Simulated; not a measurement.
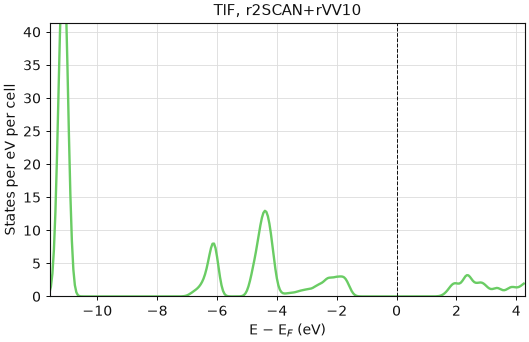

Density of states. Energies are counted from the Fermi level. The curve is built from the levels of the k mesh with Gaussians 0.3 eV wide, which also blur the band edges.

The material is TlF, space group P6_3mc, 4 atoms in the cell, wurtzite type.

DFT, r2SCAN+rVV10, plane waves, PAW, no spin polarisation, 12×12×4 k mesh, 500 eV cutoff, Fermi-Dirac smearing of 0.03 eV.

Question: Is there a gap at the Fermi level, and how wide?

Answer: There is a gap; over the k points computed it is 3.07 eV (indirect; the smallest direct gap is 3.29 eV).

Question: How wide is the upper valence band?

Answer: The upper group of valence states starts about 3.3 eV under the valence-band top (which lies at −1.6 eV on this axis), with a gap beneath it; it holds about 12 electrons a cell.

Spin-orbit coupling is left out, which matters for Tl.

Time and hardware: the r2SCAN+rVV10 single point behind this (4 atoms in its input) took 19 s of wall time on 2 threads of Arm Neoverse V2, with a peak memory of 0.68 GiB. The host was shared, so the time is rough. The program was a development build.
